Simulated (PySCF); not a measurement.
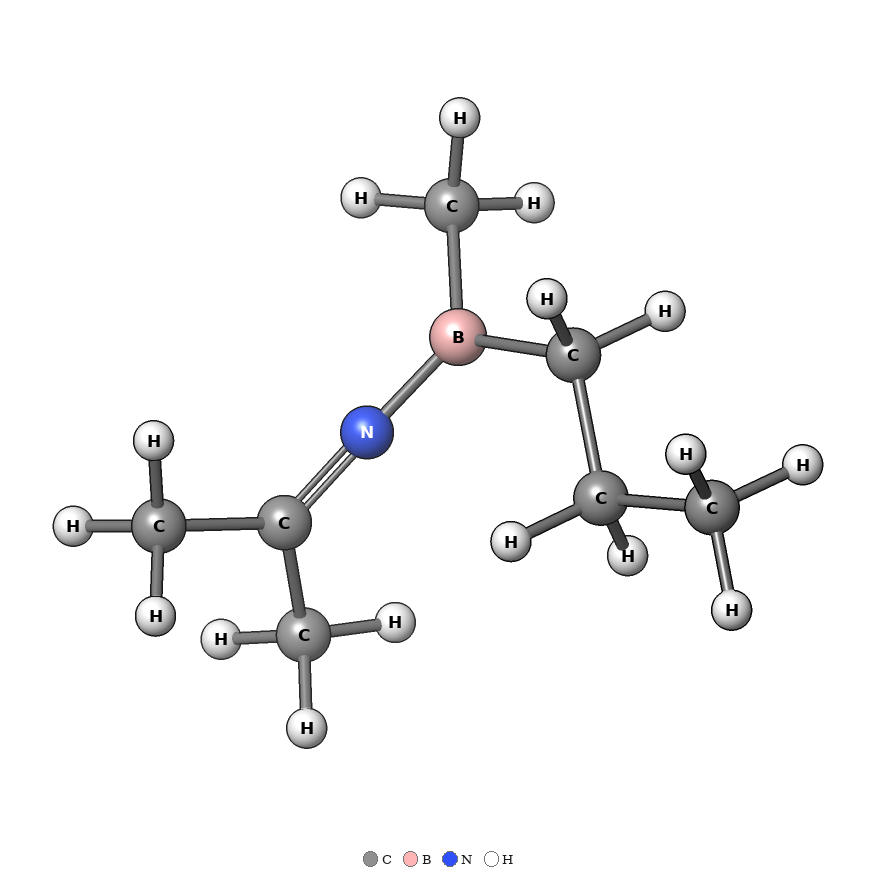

The geometry was computed by an optimisation with GFN2-xTB. No frequency run is at hand to confirm it as a minimum. Method: PBE0/pcSseg-1, gas phase (PySCF 2.14.0).

Predict the main results.

The species is C7H16BN (`CCCB(C)N=C(C)C`).
- dipole moment: 2.56 D
- HOMO energy (Kohn–Sham orbital): −7.19 eV
- LUMO energy (Kohn–Sham orbital): −0.04 eV
- HOMO–LUMO gap: 7.15 eV

The geometry is semi-empirical. Around B such bond lengths and angles can be off by a tenth of an ångström or more and by several degrees, and values that hang on the shape move with them.

The PBE0/pcSseg-1 NMR shielding run behind this (25 atoms in its input) took 2 min of wall time on one thread of Arm Neoverse N1, with a peak memory of 1.1 GiB. The host was shared, so the time is rough.
